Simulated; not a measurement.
System: CH4NNaSi.

```yaml
atoms:
  - { symbol: C, position_ang: [-0.0096, -0.1625, 0.8960] }
  - { symbol: N, position_ang: [1.0756, 2.1124, 1.9643] }
  - { symbol: Na, position_ang: [-1.0609, 2.0859, 0.9826] }
  - { symbol: Si, position_ang: [0.5433, 0.4036, 2.4912] }
  - { symbol: H, position_ang: [-0.4475, -1.1649, 0.8004] }
  - { symbol: H, position_ang: [0.3412, 0.2236, -0.0835] }
  - { symbol: H, position_ang: [1.7560, 2.1206, 1.1991] }
  - { symbol: H, position_ang: [1.4851, 2.6574, 2.7205] }
```

Geometry: PBE0-D3(BJ)/def2-SVP.

Computed with an electronic-structure code, isolated molecule in a Gaussian basis; Kohn-Sham density functional theory, functional PBE0.

**What will maps of the electron density and electron localisation function show?**

C–Si (1.78 Å): the density is about 1.1 e/Å³ at the midpoint; the ELF peaks at about 0.90 between the atoms; a covalent bond.
Si–N (1.87 Å): the density is about 0.84 e/Å³ at the midpoint; the ELF peaks at about 0.90 between the atoms: a shared but strongly polarised pair.
N–H (1.02 Å): the density is about 2.8 e/Å³ at the midpoint; the ELF climbs to about 1 towards the hydrogen, as it does in any bond to H (a covalent bond by its length).

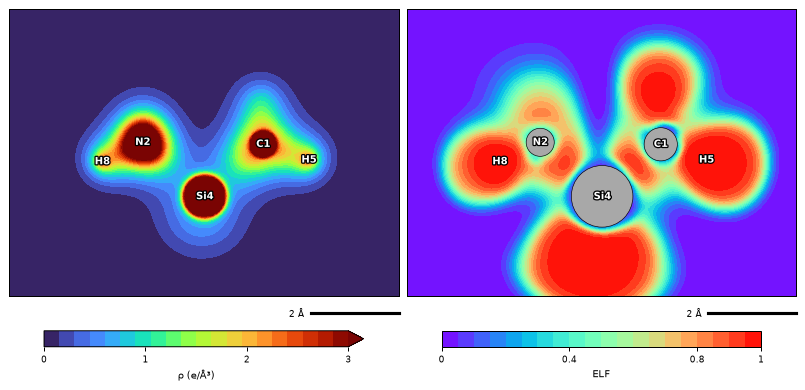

Computed electron density and electron localisation function on the plane of atoms C1, Si4 and N2, in this order. Grey discs cover the atomic cores in the ELF map. 

The run behind this (8 atoms in its input) took 5.7 s of wall time on 2 threads of Arm Neoverse V1. Launch command: `dft run input.yaml --threads 2 --pin off --max-ram 4350MiB --events-out events.jsonl --progress --plain --runs-dir runs`. The host was shared, so the time is rough. The program was a development build.
